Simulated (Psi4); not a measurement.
## BHBr: energy and gradient calculation

The run: energy and gradient calculation of BHBr, multiplicity 2. Method and program: TPSSh/def2-TZVPP, UKS (Psi4 1.11).

The geometry comes from this level: PBE0-D4/def2-TZVP.

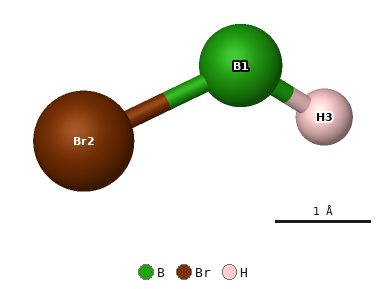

*The input geometry (ball-and-stick view, seen at a tilt; atoms are numbered from 1 in the order of the input).*

Bond lengths as drawn: B–Br 1.87 Å and B–H 1.19 Å.

### Input file (run.py)
```python
import psi4

psi4.set_memory(1600000000)
psi4.set_num_threads(1)
psi4.core.set_output_file('bbrh.out', False)

m = psi4.geometry("""
0 2
B     -0.094500    -0.523000    -0.115700
Br     1.181000     0.563200     0.709800
H     -1.097400    -0.105000    -0.607300
symmetry c1
""")

psi4.set_options({
    'basis': 'def2-TZVPP',
    'reference': 'uks',
    'scf_type': 'df',
    'scf_initial_accelerator': 'none',
})

e_tot, wfn = psi4.gradient("TPSSH", molecule=m, return_wfn=True)
print('gradient / Eh bohr^-1')
print(e_tot.np.round(6))
print(f'energy = {wfn.energy():.10f} Eh')
```

Launch command:
```bash
python run.py
```

### Log
```
gradient() will perform analytic gradient computation.

   => Loading Basis Set <=

    Name: DEF2-TZVPP
    Role: ORBITAL
    Keyword: BASIS

         ---------------------------------------------------------
                                   SCF
                              UKS Reference
                        1 Threads,   1525 MiB Core
         ---------------------------------------------------------

  ==> Geometry <==

    Molecular point group: c1
    Full point group: Cs

    Geometry (in Angstrom), charge = 0, multiplicity = 2:

       Center              X                  Y                   Z               Mass
    ------------   -----------------  -----------------  -----------------  -----------------
         B           -1.302180123604    -0.952886260742     0.000000000000    11.009305360000
         BR           0.212538433021     0.139729240803    -0.000000000000    78.918337600000
         H           -2.418159023378    -0.532417397139    -0.000000000000     1.007825032230

  Running in c1 symmetry.

  Rotational constants: A =     19.86685  B =      0.43113  C =      0.42198 [cm^-1]
  Rotational constants: A = 595593.16771  B =  12925.05645  C =  12650.52551 [MHz]
  Nuclear repulsion =   58.623728353523035

  Charge       = 0
  Multiplicity = 2
  Electrons    = 41
  Nalpha       = 21
  Nbeta        = 20

  ==> Algorithm <==

  SCF Algorithm Type is DF.
  DIIS enabled.
  MOM disabled.
  Fractional occupation disabled.
  Guess Type is SAD.
  Energy threshold   = 1.00e-08
  Density threshold  = 1.00e-08
  Integral threshold = 1.00e-12

  ==> Primary Basis <==

  Basis Set: DEF2-TZVPP
    Blend: DEF2-TZVPP
    Number of shells: 33
    Number of basis functions: 93
    Number of Cartesian functions: 106
    Spherical Harmonics?: true
    Max angular momentum: 3

  ==> DFT Potential <==

   => LibXC <=

    Version 7.1.2

   => Composite Functional: TPSSH <=

    TPSSh Hyb-GGA Exchange-Correlation Functional

    Deriv               =              1
    GGA                 =           TRUE
    Meta                =           TRUE

    Exchange Hybrid     =           TRUE
    MP2 Hybrid          =          FALSE

   => Exchange Functionals <=

    0.9000   Tao, Perdew, Staroverov & Scuseria

   => Exact (HF) Exchange <=

    0.1000               HF

   => Correlation Functionals <=

    1.0000   Tao, Perdew, Staroverov & Scuseria

   => LibXC Density Thresholds  <==

    XC_HYB_MGGA_XC_TPSSH:  1.00E-15

   => Molecular Quadrature <=

    Radial Scheme          =       TREUTLER
    Pruning Scheme         =           NONE
    Nuclear Scheme         =       TREUTLER

    Blocking Scheme        =         OCTREE
    BS radius alpha        =              1
    Pruning alpha          =              1
    Radial Points          =             75
    Spherical Points       =            302
    Total Points           =          65025
    Total Blocks           =            557
    Max Points             =            256
    Max Functions          =             93
    Weights Tolerance      =       1.00E-15

   => Loading Basis Set <=

    Name: (DEF2-TZVPP AUX)
    Role: JKFIT
    Keyword: DF_BASIS_SCF

  ==> Integral Setup <==

  DFHelper Memory: AOs need 0.026 GiB; user supplied 0.751 GiB.
  SCF_SUBTYPE=INCORE selected. In-core MEM_DF algorithm will be used.
  Using in-core AOs.

  ==> MemDFJK: Density-Fitted J/K Matrices <==

    J tasked:                   Yes
    K tasked:                   Yes
    wK tasked:                   No
    Memory [MiB]:               769
    Algorithm:                 Core
    Schwarz Cutoff:           1E-12
    Mask sparsity (%):       0.6243
    Fitting Condition:        1E-10

   => Auxiliary Basis Set <=

  Basis Set: (DEF2-TZVPP AUX)
    Blend: DEF2-UNIVERSAL-JKFIT
    Number of shells: 91
    Number of basis functions: 359
    Number of Cartesian functions: 480
    Spherical Harmonics?: true
    Max angular momentum: 5

  Cached 100.0% of DFT collocation blocks in 0.366 [GiB].

  Minimum eigenvalue in the overlap matrix is 1.4984369253E-03.
  Reciprocal condition number of the overlap matrix is 2.9653423789E-04.
    Using symmetric orthogonalization.

  ==> Pre-Iterations <==

  SCF Guess: Superposition of Atomic Densities via on-the-fly atomic UHF (no occupation information).

   -------------------------
    Irrep   Nso     Nmo
   -------------------------
     A         93      93
   -------------------------
    Total      93      93
   -------------------------

  ==> Iterations <==

                           Total Energy        Delta E     RMS |[F,P]|

   @DF-UKS iter SAD: -2597.81367694992514   -2.59781e+03   0.00000e+00
   @DF-UKS iter   1: -2599.14720395001905   -1.33353e+00   1.62423e-02 DIIS
   @DF-UKS iter   2: -2599.18431072553585   -3.71068e-02   1.56738e-02 DIIS
   @DF-UKS iter   3: -2599.47259834473653   -2.88288e-01   6.51676e-04 DIIS
   @DF-UKS iter   4: -2599.47304143149540   -4.43087e-04   6.17183e-04 DIIS
   @DF-UKS iter   5: -2599.47515739664777   -2.11597e-03   1.38000e-04 DIIS
   @DF-UKS iter   6: -2599.47525766894114   -1.00272e-04   1.05564e-05 DIIS
   @DF-UKS iter   7: -2599.47525854760170   -8.78661e-07   2.45827e-06 DIIS
   @DF-UKS iter   8: -2599.47525861469285   -6.70912e-08   9.82105e-07 DIIS
   @DF-UKS iter   9: -2599.47525862379916   -9.10632e-09   3.94772e-07 DIIS
   @DF-UKS iter  10: -2599.47525862532029   -1.52113e-09   9.23919e-08 DIIS
   @DF-UKS iter  11: -2599.47525862541625   -9.59517e-11   2.28744e-08 DIIS
   @DF-UKS iter  12: -2599.47525862542170   -5.45697e-12   5.71145e-09 DIIS
  Energy and wave function converged.

  ==> Post-Iterations <==

   Electrons on quadrature grid:
      Nalpha   =   20.9999998531 ; deviation = -1.469e-07
      Nbeta    =   19.9999997647 ; deviation = -2.353e-07
      Ntotal   =   40.9999996178 ; deviation = -3.822e-07

   @Spin Contamination Metric:   3.617933959E-03
   @S^2 Expected:                7.500000000E-01
   @S^2 Observed:                7.536179340E-01
   @S   Expected:                5.000000000E-01
   @S   Observed:                5.000000000E-01

    Orbital Energies [Eh]
    ---------------------

    Alpha Occupied:

       1A   -482.579445     2A    -62.294078     3A    -56.079310
       4A    -56.077975     5A    -56.077150     6A     -8.641426
       7A     -6.774692     8A     -6.459312     9A     -6.455117
      10A     -6.452416    11A     -2.584042    12A     -2.582986
      13A     -2.580952    14A     -2.577576    15A     -2.577357
      16A     -0.788438    17A     -0.493188    18A     -0.387359
      19A     -0.329508    20A     -0.326030    21A     -0.205742

    Alpha Virtual:

      22A     -0.098493    23A      0.040213    24A      0.055931
      25A      0.107673    26A      0.121374    27A      0.130767
      28A      0.141356    29A      0.205559    30A      0.246225
      31A      0.246815    32A      0.258845    33A      0.261056
      34A      0.314545    35A      0.353674    36A      0.415791
      37A      0.442161    38A      0.488105    39A      0.533200
      40A      0.582934    41A      0.618968    42A      0.671578
      43A      0.730709    44A      0.813587    45A      0.891109
      46A      0.905749    47A      0.947580    48A      1.008127
      49A      1.070326    50A      1.223598    51A      1.256316
      52A      1.303642    53A      1.304620    54A      1.354916
      55A      1.388880    56A      1.446639    57A      1.465965
      58A      1.487680    59A      1.498949    60A      1.580649
      61A      1.604728    62A      1.608641    63A      1.668906
      64A      1.688821    65A      1.758494    66A      1.805716
      67A      1.819495    68A      1.851039    69A      1.917287
      70A      1.922870    71A      2.019575    72A      2.076936
      73A      2.238035    74A      2.338667    75A      2.426330
      76A      2.480154    77A      2.706435    78A      3.124270
      79A      3.534922    80A      3.556843    81A      3.947974
      82A      3.980887    83A      3.983299    84A      4.042566
      85A      4.098627    86A      4.150320    87A      4.214189
      88A      4.318006    89A      4.480599    90A      4.517195
      91A      4.715466    92A      7.428147    93A     14.018185

    Beta Occupied:

       1A   -482.579204     2A    -62.293953     3A    -56.079022
       4A    -56.077971     5A    -56.076743     6A     -8.641048
       7A     -6.762657     8A     -6.458818     9A     -6.455095
      10A     -6.451630    11A     -2.583677    12A     -2.582747
      13A     -2.580128    14A     -2.577136    15A     -2.576802
      16A     -0.784500    17A     -0.474081    18A     -0.378223
      19A     -0.327561    20A     -0.310592

    Beta Virtual:

      21A     -0.084756    22A     -0.072039    23A      0.051493
      24A      0.061594    25A      0.113795    26A      0.140968
      27A      0.150082    28A      0.161386    29A      0.214137
      30A      0.252402    31A      0.260002    32A      0.264018
      33A      0.266674    34A      0.320373    35A      0.366481
      36A      0.443778    37A      0.468813    38A      0.498064
      39A      0.555840    40A      0.595813    41A      0.630357
      42A      0.684820    43A      0.754111    44A      0.852468
      45A      0.911055    46A      0.926372    47A      0.960469
      48A      1.018848    49A      1.085025    50A      1.229289
      51A      1.264607    52A      1.306573    53A      1.307744
      54A      1.367366    55A      1.413484    56A      1.456645
      57A      1.473792    58A      1.492215    59A      1.507787
      60A      1.581398    61A      1.609959    62A      1.615031
      63A      1.680825    64A      1.709882    65A      1.809338
      66A      1.835715    67A      1.860737    68A      1.888097
      69A      1.943662    70A      1.955146    71A      2.059854
      72A      2.114478    73A      2.282584    74A      2.362019
      75A      2.441571    76A      2.510457    77A      2.726167
      78A      3.180502    79A      3.555806    80A      3.574469
      81A      3.973528    82A      3.983268    83A      4.018280
      84A      4.077835    85A      4.103550    86A      4.169240
      87A      4.223774    88A      4.409658    89A      4.610998
      90A      4.614293    91A      4.791343    92A      7.430196
      93A     14.040397

    Final Occupation by Irrep:
              A
    DOCC [    20 ]
    SOCC [     1 ]
    NA   [    21 ]
    NB   [    20 ]

  @DF-UKS Final Energy: -2599.47525862542170

   => Energetics <=

    Nuclear Repulsion Energy =             58.6237283535230347
    One-Electron Energy =               -3731.3900081118999879
    Two-Electron Energy =                1159.5378395959669433
    DFT Exchange-Correlation Energy =     -86.2468184630113797
    Empirical Dispersion Energy =           0.0000000000000000
    VV10 Nonlocal Energy =                  0.0000000000000000
    Total Energy =                      -2599.4752586254217022

  UHF NO Occupations:
  HONO-2 :   19  A 1.9993176
  HONO-1 :   20  A 1.9991930
  HONO-0 :   21  A 1.0000000
  LUNO+0 :   22  A 0.0008070
  LUNO+1 :   23  A 0.0006824
  LUNO+2 :   24  A 0.0001688
  LUNO+3 :   25  A 0.0001342

Computation Completed

Properties will be evaluated at   0.000000,   0.000000,   0.000000 [a0]

Properties computed using the SCF density matrix

 Multipole Moments:

 ------------------------------------------------------------------------------------
     Multipole            Electronic (a.u.)      Nuclear  (a.u.)        Total (a.u.)
 ------------------------------------------------------------------------------------

 L = 1.  Multiply by 2.5417464519 to convert [e a0] to [Debye]
 Dipole X            :          2.7312998           -2.8160972           -0.0847974
 Dipole Y            :          0.9436997           -0.7678435            0.1758562
 Dipole Z            :          0.0000000           -0.0000000            0.0000000
 Magnitude           :                                                    0.1952332

 ------------------------------------------------------------------------------------

	total time  =          7 seconds =       0.12 minutes

         ------------------------------------------------------------
                                   SCF GRAD
         ------------------------------------------------------------

  ==> Geometry <==

    Molecular point group: c1
    Full point group: Cs

    Geometry (in Angstrom), charge = 0, multiplicity = 2:

       Center              X                  Y                   Z               Mass
    ------------   -----------------  -----------------  -----------------  -----------------
         B           -1.302180123604    -0.952886260742     0.000000000000    11.009305360000
         BR           0.212538433021     0.139729240803    -0.000000000000    78.918337600000
         H           -2.418159023378    -0.532417397139    -0.000000000000     1.007825032230

  Nuclear repulsion =   58.623728353523035

  ==> Basis Set <==

  Basis Set: DEF2-TZVPP
    Blend: DEF2-TZVPP
    Number of shells: 33
    Number of basis functions: 93
    Number of Cartesian functions: 106
    Spherical Harmonics?: true
    Max angular momentum: 3

  ==> DFJKGrad: Density-Fitted SCF Gradients <==

    Gradient:                    1
    J tasked:                  Yes
    K tasked:                  Yes
    wK tasked:                  No
    Integrals threads:           1
    Memory [MiB]:             1144
    Schwarz Cutoff:          1E-12
    Fitting Condition:       1E-10

   => Auxiliary Basis Set <=

  Basis Set: (DEF2-TZVPP AUX)
    Blend: DEF2-UNIVERSAL-JKFIT
    Number of shells: 91
    Number of basis functions: 359
    Number of Cartesian functions: 480
    Spherical Harmonics?: true
    Max angular momentum: 5

  ==> DFT Potential <==

   => LibXC <=

    Version 7.1.2

   => Composite Functional: TPSSH <=

    TPSSh Hyb-GGA Exchange-Correlation Functional

    Deriv               =              1
    GGA                 =           TRUE
    Meta                =           TRUE

    Exchange Hybrid     =           TRUE
    MP2 Hybrid          =          FALSE

   => Exchange Functionals <=

    0.9000   Tao, Perdew, Staroverov & Scuseria

   => Exact (HF) Exchange <=

    0.1000               HF

   => Correlation Functionals <=

    1.0000   Tao, Perdew, Staroverov & Scuseria

   => LibXC Density Thresholds  <==

    XC_HYB_MGGA_XC_TPSSH:  1.00E-15

   => Molecular Quadrature <=

    Radial Scheme          =       TREUTLER
    Pruning Scheme         =           NONE
    Nuclear Scheme         =       TREUTLER

    Blocking Scheme        =         OCTREE
    BS radius alpha        =              1
    Pruning alpha          =              1
    Radial Points          =             75
    Spherical Points       =            302
    Total Points           =          65025
    Total Blocks           =            557
    Max Points             =            256
    Max Functions          =             93
    Weights Tolerance      =       1.00E-15

  -Total Gradient:
     Atom            X                  Y                   Z
    ------   -----------------  -----------------  -----------------
       1        0.004026114662     0.002163626950     0.000000000001
       2       -0.003193835673    -0.002411581928    -0.000000000001
       3       -0.000832399346     0.000211419602    -0.000000000001

	total time  =          1 seconds =       0.02 minutes
```

### Standard output
```
gradient / Eh bohr^-1
[[ 0.004026  0.002164  0.      ]
 [-0.003194 -0.002412 -0.      ]
 [-0.000832  0.000211 -0.      ]]
energy = -2599.4752586254 Eh
```

### Key numbers

- outcome: converged
- total energy: −2599.475259 hartree
- basis functions: 93
- largest force: 0.235 eV/Å
- ⟨S²⟩: 0.754
- dipole moment: 0.50 D
- hardware: 1 thread of Intel Xeon (Granite Rapids), 128 GiB of memory available, shared host
- wall time: 8.7 s
- peak memory: 0.63 GiB
